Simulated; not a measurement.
# Geometry relaxation of CH$_{2}$BF$_{3}$O

System: CH$_{2}$BF$_{3}$O, SMILES OC(F)B(F)F.
Method: HF/6-31G*, RHF.

The geometry comes from this level: PBE0-D4/def2-TZVP. Figures and captions count atoms from 1; the log counts them from 0 in places.

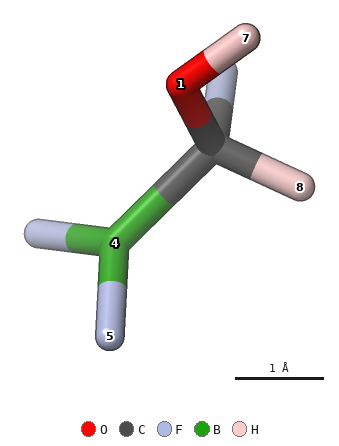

Figure 1. The starting structure (stick view, seen at an oblique angle; atoms are numbered from 1 in the order of the input). Bond lengths as drawn: B–C 1.60 Å, B–F 1.31 Å, C–F 1.39 Å, C–H 1.10 Å, C–O 1.38 Å and H–O 0.96 Å.

Results in brief:

| quantity | value |
| --- | --- |
| outcome | converged |
| total energy | −437.011031 hartree |
| basis functions | 94 |
| largest force | 0.001 eV/Å |
| SCF solution under orbital rotations | stable |
| HOMO | −13.19 eV |
| LUMO | 4.08 eV |
| dipole moment | 2.41 D |
| hardware | 1 thread of Arm Neoverse N1, 112 GiB of memory available, shared host |
| wall time | 54 s |
| peak memory | 0.17 GiB |

Input:
```yaml
crystal:
  periodic: [false, false, false]
  atoms:
    - {symbol: O, position_ang: [-0.197300, -1.323900, 0.466200]}
    - {symbol: C, position_ang: [0.446500, -0.164100, 0.086400]}
    - {symbol: F, position_ang: [1.166700, 0.362800, 1.146700]}
    - {symbol: B, position_ang: [-0.673500, 0.866000, -0.392200]}
    - {symbol: F, position_ang: [-1.258000, 0.689100, -1.556000]}
    - {symbol: F, position_ang: [-1.023000, 1.898300, 0.333000]}
    - {symbol: H, position_ang: [0.445400, -2.033100, 0.566400]}
    - {symbol: H, position_ang: [1.185400, -0.352200, -0.706200]}
basis:
  gaussian:
    orbitals: "6-31G*"
relax:
  f_tol: 0.002
hamiltonian:
  xc: hf
output:
  orbitals: {seedname: orbitals}
```

Launched with:
```bash
dft run in.yaml --threads 1 --pin off --max-ram 3480MiB --events-out events.jsonl --progress --plain --runs-dir runs
```

What the program printed:
```
The last accepted step is kept in runs//last_step.txt (removed where the run ends without a failure and the disk answers)
Functional definition: HF
  name "HF"
  exchange = exact_x
  correlation = 0
940 factors; integrals over basis functions are off by at most 2.8e-4 eV
mean field evaluation 1: about -11887.8649 eV, gradient 4.4e1 eV
mean field evaluation 2: about -11887.9351 eV, gradient 4.4e1 eV
mean field evaluation 4: about -11891.6110 eV, gradient 3.2e0 eV
mean field evaluation 8: about -11891.6482 eV, gradient 1.4e-1 eV
mean field -11891.64830301 eV, -437.0100146869 hartree, gradient 1.2e-5 eV, S^2 0.000000; 0 other end points of the search recorded, 0 dependent functions left out
the calculation of the forces begins
reference -11891.64830301 eV, -437.0100146869 hartree; 24, 24 occupied and 70, 70 virtual orbitals, 940 factors
relax step   1: F+E_penalty+E_count = -11891.64830301 eV  Δ(F+E_penalty+E_count) = +0.000e0 eV  max|allowed force component| = 8.096e-1 eV/Å  Δτ_max = 0.0000 Å  (34 SCF iters, accepted)
these checks for a lower state are left out or cut short: starts, cluster_reference, orbital_swaps, neighbouring_geometries, increment
940 factors; integrals over basis functions are off by at most 2.7e-4 eV
mean field evaluation 16: about -11891.6714 eV, gradient 2.3e-4 eV
mean field -11891.67138829 eV, -437.0108630554 hartree, gradient 1.2e-5 eV, S^2 0.000000; 0 other end points of the search recorded, 0 dependent functions left out
[... from here on the field's lines of each further geometry are left out, up to the last ...]
relax step   2: F+E_penalty+E_count = -11891.67138829 eV  Δ(F+E_penalty+E_count) = -2.309e-2 eV  max|allowed force component| = 2.213e-1 eV/Å  Δτ_max = 0.0293 Å  (32 SCF iters, accepted)
relax step   3: F+E_penalty+E_count = -11891.67486372 eV  Δ(F+E_penalty+E_count) = -3.475e-3 eV  max|allowed force component| = 7.876e-2 eV/Å  Δτ_max = 0.0228 Å  (32 SCF iters, accepted)
relax step   4: F+E_penalty+E_count = -11891.67438872 eV  Δ(F+E_penalty+E_count) = +4.750e-4 eV  max|allowed force component| = 1.681e-1 eV/Å  Δτ_max = 0.0179 Å  (32 SCF iters, rejected (line search))
relax step   5: F+E_penalty+E_count = -11891.67551749 eV  Δ(F+E_penalty+E_count) = -6.538e-4 eV  max|allowed force component| = 2.303e-2 eV/Å  Δτ_max = 0.0085 Å  (25 SCF iters, accepted)
relax step   6: F+E_penalty+E_count = -11891.67579336 eV  Δ(F+E_penalty+E_count) = -2.759e-4 eV  max|allowed force component| = 4.466e-2 eV/Å  Δτ_max = 0.0234 Å  (32 SCF iters, accepted)
relax step   7: F+E_penalty+E_count = -11891.67592255 eV  Δ(F+E_penalty+E_count) = -1.292e-4 eV  max|allowed force component| = 8.963e-3 eV/Å  Δτ_max = 0.0054 Å  (24 SCF iters, accepted)
relax step   8: F+E_penalty+E_count = -11891.67593121 eV  Δ(F+E_penalty+E_count) = -8.655e-6 eV  max|allowed force component| = 1.936e-2 eV/Å  Δτ_max = 0.0086 Å  (25 SCF iters, accepted)
relax step   9: F+E_penalty+E_count = -11891.67595428 eV  Δ(F+E_penalty+E_count) = -2.307e-5 eV  max|allowed force component| = 7.611e-3 eV/Å  Δτ_max = 0.0060 Å  (24 SCF iters, accepted)
relax step  10: F+E_penalty+E_count = -11891.67596162 eV  Δ(F+E_penalty+E_count) = -7.347e-6 eV  max|allowed force component| = 5.437e-3 eV/Å  Δτ_max = 0.0030 Å  (25 SCF iters, accepted)
relax step  11: F+E_penalty+E_count = -11891.67596464 eV  Δ(F+E_penalty+E_count) = -3.015e-6 eV  max|allowed force component| = 2.968e-3 eV/Å  Δτ_max = 0.0021 Å  (24 SCF iters, accepted)
relax step  12: F+E_penalty+E_count = -11891.67596460 eV  Δ(F+E_penalty+E_count) = +3.961e-8 eV  max|allowed force component| = 4.250e-3 eV/Å  Δτ_max = 0.0043 Å  (24 SCF iters, rejected (line search))
relax step  13: F+E_penalty+E_count = -11891.67596561 eV  Δ(F+E_penalty+E_count) = -9.717e-7 eV  max|allowed force component| = 2.384e-3 eV/Å  Δτ_max = 0.0021 Å  (24 SCF iters, accepted)
the calculation of the forces begins
reference -11891.67596630 eV, -437.0110312939 hartree; 24, 24 occupied and 70, 70 virtual orbitals, 940 factors
relax step  14: F+E_penalty+E_count = -11891.67596630 eV  Δ(F+E_penalty+E_count) = -6.867e-7 eV  max|allowed force component| = 7.018e-4 eV/Å  Δτ_max = 0.0026 Å  (23 SCF iters, accepted)
940 factors; integrals over basis functions are off by at most 2.7e-4 eV
mean field evaluation 96: about -11891.6760 eV, gradient 2.2e-5 eV
```

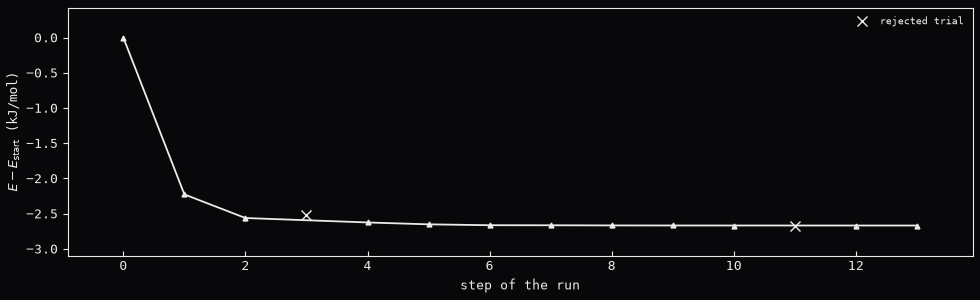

Figure 2. Progress of the relaxation, step by step (the first geometry is step 0 here and step 1 in the log).

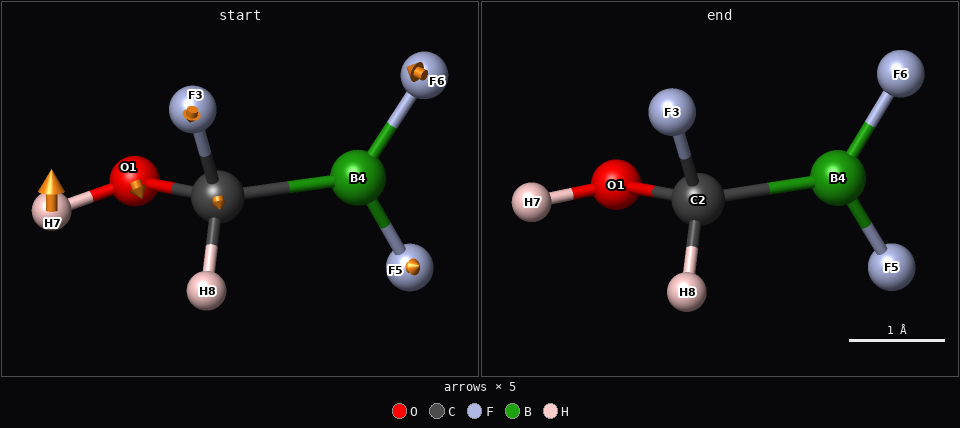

Figure 3. Before (left) and after (right) the relaxation, at one scale (ball-and-stick view, seen at a tilt). The orange arrows give the displacements, magnified 5 times. After 13 geometry steps the energy has fallen by 2.67 kJ/mol. Largest force component: 0.81 eV/Å at the start, 0.0007 eV/Å at the end. The line search rejected the trial steps at points 3, 11 (counted from 0) and went back. The largest move after the best rigid fit is that of H7, 0.090 Å. By element the largest moves are H 0.090 Å, F 0.050 Å, O 0.041 Å, C 0.028 Å, B 0.003 Å. Distances before and after: C2–F3 1.386 → 1.368 Å, C2–H8 1.100 → 1.085 Å, O1–H7 0.962 → 0.949 Å, B4–F5 1.314 → 1.306 Å. (Atoms are counted from 1 in the order of the input.)

```
mean field -11891.67596630 eV, -437.0110312939 hartree, gradient 2.2e-5 eV, S^2 0.000000; 1 other end points of the search recorded, 0 dependent functions left out
the calculation of the forces begins
reference -11891.67596630 eV, -437.0110312939 hartree; 24, 24 occupied and 70, 70 virtual orbitals, 940 factors
Total energy: -11891.67596630 eV, -437.0110312939 hartree
Atom 0 at    -0.191304    -1.321643     0.425812 Å, force     0.000208    -0.000524     0.000282 eV/Å
Atom 1 at     0.456328    -0.166345     0.059966 Å, force    -0.000286     0.000088    -0.000457 eV/Å
Atom 2 at     1.156465     0.338798     1.121090 Å, force    -0.000005    -0.000139    -0.000134 eV/Å
Atom 3 at    -0.671921     0.865208    -0.394263 Å, force     0.000431    -0.000490     0.000215 eV/Å
Atom 4 at    -1.245959     0.718297    -1.558592 Å, force     0.000013     0.000066     0.000008 eV/Å
Atom 5 at    -1.036140     1.859941     0.361468 Å, force    -0.000059     0.000106    -0.000002 eV/Å
Atom 6 at     0.437509    -1.996933     0.648630 Å, force    -0.000308     0.000702    -0.000155 eV/Å
Atom 7 at     1.187223    -0.354423    -0.719811 Å, force     0.000007     0.000193     0.000243 eV/Å
Dipole moment:     0.329140    -0.316597    -0.205694 e Å
```

Trajectory as extended XYZ (Å, eV, eV/Å), 13 of the 14 frames kept, from step=1 to step=14:
```
8
Properties=species:S:1:pos:R:3:forces:R:3 step=1 energy=-11891.64830
O    -0.1973   -1.3239    0.4662    0.8096  -0.2044  -0.0986
C     0.4465   -0.1641    0.0864    0.5066  -0.0234   0.0997
F     1.1667    0.3628    1.1467   -0.4455  -0.3121  -0.5496
B    -0.6735    0.8660   -0.3922   -0.2763   0.2909   0.0051
F    -1.2580    0.6891   -1.5560    0.2075   0.0399   0.3814
F    -1.0230    1.8983    0.3330    0.1070  -0.3404  -0.2515
H     0.4454   -2.0331    0.5664   -0.5495   0.5206   0.0174
H     1.1854   -0.3522   -0.7062   -0.3593   0.0288   0.3960
8
Properties=species:S:1:pos:R:3:forces:R:3 step=2 energy=-11891.67139
O    -0.1914   -1.3224    0.4489    0.2213  -0.0645  -0.0600
C     0.4499   -0.1659    0.0743    0.1919   0.0544   0.1646
F     1.1538    0.3538    1.1349   -0.1324  -0.1192  -0.1913
B    -0.6726    0.8663   -0.3900   -0.1062   0.0994  -0.0559
F    -1.2548    0.6952   -1.5499    0.0466   0.0189   0.1155
F    -1.0227    1.8888    0.3395    0.0512  -0.1391  -0.0747
H     0.4436   -2.0178    0.5913   -0.1607   0.1334   0.0285
H     1.1863   -0.3550   -0.7047   -0.1118   0.0166   0.0734
8
Properties=species:S:1:pos:R:3:forces:R:3 step=3 energy=-11891.67486
O    -0.1902   -1.3200    0.4356   -0.0172  -0.0176  -0.0266
C     0.4545   -0.1645    0.0700    0.0409   0.0605   0.0207
F     1.1528    0.3450    1.1312   -0.0067  -0.0136  -0.0123
B    -0.6685    0.8678   -0.3936   -0.0788  -0.0628   0.0180
F    -1.2563    0.6973   -1.5480    0.0213   0.0145  -0.0116
F    -1.0250    1.8774    0.3451    0.0191   0.0299   0.0098
H     0.4382   -2.0089    0.6116   -0.0026   0.0034   0.0282
H     1.1867   -0.3513   -0.7076    0.0239  -0.0143  -0.0262
8
Properties=species:S:1:pos:R:3:forces:R:3 step=4 energy=-11891.67439 accepted=F
O    -0.1877   -1.3235    0.4280   -0.0628  -0.0572   0.0075
C     0.4543   -0.1654    0.0670   -0.1061   0.0050  -0.0091
F     1.1501    0.3400    1.1281    0.0445   0.0302   0.0581
B    -0.6783    0.8605   -0.3889    0.1681   0.0660  -0.0890
F    -1.2513    0.7070   -1.5523   -0.0601  -0.0402  -0.0097
F    -1.0206    1.8766    0.3463   -0.0605   0.0218   0.0702
H     0.4410   -2.0046    0.6288    0.0343  -0.0268   0.0198
H     1.1846   -0.3478   -0.7126    0.0425   0.0013  -0.0477
8
Properties=species:S:1:pos:R:3:forces:R:3 step=5 energy=-11891.67552
O    -0.1898   -1.3213    0.4310   -0.0194  -0.0201  -0.0124
C     0.4551   -0.1645    0.0683    0.0016   0.0230  -0.0042
F     1.1520    0.3426    1.1303    0.0055  -0.0017   0.0068
B    -0.6716    0.8656   -0.3924   -0.0037  -0.0121  -0.0063
F    -1.2555    0.7004   -1.5493   -0.0012  -0.0001  -0.0050
F    -1.0239    1.8768    0.3464   -0.0009   0.0121   0.0150
H     0.4385   -2.0069    0.6199    0.0057   0.0016   0.0202
H     1.1875   -0.3500   -0.7101    0.0124  -0.0027  -0.0140
8
Properties=species:S:1:pos:R:3:forces:R:3 step=6 energy=-11891.67579
O    -0.1899   -1.3279    0.4155    0.0038   0.0447  -0.0282
C     0.4550   -0.1665    0.0622    0.0062   0.0011   0.0217
F     1.1465    0.3328    1.1319   -0.0119   0.0057   0.0053
B    -0.6720    0.8654   -0.3942   -0.0266   0.0108   0.0102
F    -1.2638    0.7033   -1.5475    0.0109  -0.0073  -0.0020
F    -1.0177    1.8775    0.3474    0.0101  -0.0077   0.0013
H     0.4405   -1.9999    0.6422    0.0173  -0.0141   0.0027
H     1.1936   -0.3419   -0.7132   -0.0098  -0.0332  -0.0110
8
Properties=species:S:1:pos:R:3:forces:R:3 step=7 energy=-11891.67592
O    -0.1903   -1.3258    0.4173    0.0090   0.0041   0.0025
C     0.4552   -0.1659    0.0625   -0.0066   0.0029  -0.0083
F     1.1472    0.3356    1.1305    0.0025  -0.0019   0.0045
B    -0.6721    0.8654   -0.3938   -0.0029   0.0009  -0.0031
F    -1.2601    0.7045   -1.5494    0.0027   0.0040   0.0075
F    -1.0201    1.8746    0.3505   -0.0033  -0.0016  -0.0046
H     0.4407   -1.9988    0.6405   -0.0036  -0.0073   0.0026
H     1.1916   -0.3468   -0.7139    0.0023  -0.0011  -0.0010
8
Properties=species:S:1:pos:R:3:forces:R:3 step=9 energy=-11891.67595
O    -0.1909   -1.3229    0.4225    0.0048  -0.0076   0.0001
C     0.4561   -0.1659    0.0610   -0.0024  -0.0001   0.0028
F     1.1530    0.3373    1.1253   -0.0029   0.0011  -0.0065
B    -0.6720    0.8651   -0.3944    0.0020   0.0033   0.0061
F    -1.2521    0.7126   -1.5550    0.0018  -0.0008   0.0006
F    -1.0295    1.8655    0.3570   -0.0038   0.0034  -0.0006
H     0.4384   -1.9978    0.6454   -0.0043   0.0039  -0.0009
H     1.1891   -0.3509   -0.7174    0.0049  -0.0031  -0.0016
8
Properties=species:S:1:pos:R:3:forces:R:3 step=10 energy=-11891.67596
O    -0.1910   -1.3227    0.4232   -0.0017   0.0002   0.0007
C     0.4562   -0.1661    0.0606    0.0004  -0.0009   0.0007
F     1.1540    0.3378    1.1237    0.0030   0.0003   0.0036
B    -0.6718    0.8653   -0.3939   -0.0054   0.0017  -0.0039
F    -1.2499    0.7139   -1.5557    0.0003   0.0020   0.0014
F    -1.0319    1.8643    0.3583    0.0018  -0.0031  -0.0016
H     0.4380   -1.9976    0.6464    0.0013  -0.0001  -0.0001
H     1.1886   -0.3521   -0.7182    0.0002  -0.0001  -0.0009
8
Properties=species:S:1:pos:R:3:forces:R:3 step=11 energy=-11891.67597
O    -0.1911   -1.3223    0.4241   -0.0010   0.0015  -0.0003
C     0.4562   -0.1662    0.0604    0.0007  -0.0022   0.0008
F     1.1548    0.3381    1.1230   -0.0002   0.0000  -0.0006
B    -0.6720    0.8652   -0.3941   -0.0009   0.0030  -0.0006
F    -1.2488    0.7155   -1.5567    0.0003  -0.0004   0.0000
F    -1.0331    1.8628    0.3593    0.0001  -0.0010   0.0000
H     0.4379   -1.9973    0.6470    0.0014  -0.0014   0.0006
H     1.1882   -0.3529   -0.7187   -0.0004   0.0004   0.0001
8
Properties=species:S:1:pos:R:3:forces:R:3 step=12 energy=-11891.67597 accepted=F
O    -0.1913   -1.3215    0.4255   -0.0006   0.0003   0.0000
C     0.4564   -0.1662    0.0600    0.0021  -0.0005  -0.0012
F     1.1563    0.3387    1.1215   -0.0010  -0.0003  -0.0022
B    -0.6717    0.8653   -0.3944   -0.0041  -0.0027   0.0043
F    -1.2466    0.7178   -1.5582    0.0019   0.0006  -0.0013
F    -1.0358    1.8601    0.3612    0.0012   0.0016  -0.0007
H     0.4374   -1.9969    0.6483    0.0002   0.0004   0.0001
H     1.1875   -0.3543   -0.7196    0.0003   0.0006   0.0010
8
Properties=species:S:1:pos:R:3:forces:R:3 step=13 energy=-11891.67597
O    -0.1912   -1.3220    0.4249    0.0000  -0.0001   0.0003
C     0.4563   -0.1663    0.0602   -0.0007  -0.0010   0.0003
F     1.1555    0.3385    1.1221    0.0001  -0.0002  -0.0002
B    -0.6720    0.8652   -0.3941    0.0014   0.0024  -0.0013
F    -1.2474    0.7168   -1.5576   -0.0004  -0.0004   0.0004
F    -1.0345    1.8616    0.3603   -0.0004  -0.0011   0.0001
H     0.4378   -1.9972    0.6478    0.0003   0.0000   0.0001
H     1.1877   -0.3536   -0.7192   -0.0002   0.0005   0.0003
8
Properties=species:S:1:pos:R:3:forces:R:3 step=14 energy=-11891.67597
O    -0.1913   -1.3216    0.4258    0.0002  -0.0005   0.0003
C     0.4563   -0.1663    0.0600   -0.0003   0.0001  -0.0005
F     1.1565    0.3388    1.1211    0.0000  -0.0001  -0.0001
B    -0.6719    0.8652   -0.3943    0.0004  -0.0005   0.0002
F    -1.2460    0.7183   -1.5586    0.0000   0.0001   0.0000
F    -1.0361    1.8599    0.3615   -0.0001   0.0001   0.0000
H     0.4375   -1.9969    0.6486   -0.0003   0.0007  -0.0002
H     1.1872   -0.3544   -0.7198    0.0000   0.0002   0.0002
```

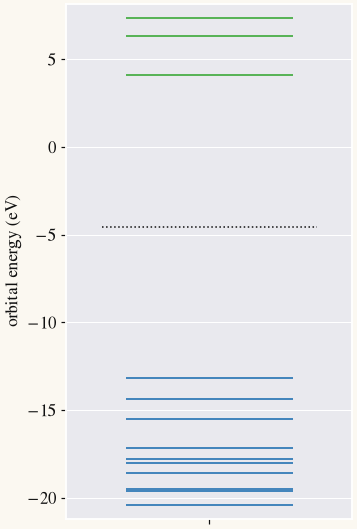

Figure 4. Orbital energies near the frontier; the dotted line parts filled from empty levels, and levels within 0.02 eV of each other stand side by side. Highest filled −13.19 eV, lowest empty 4.08 eV, 17.27 eV apart.
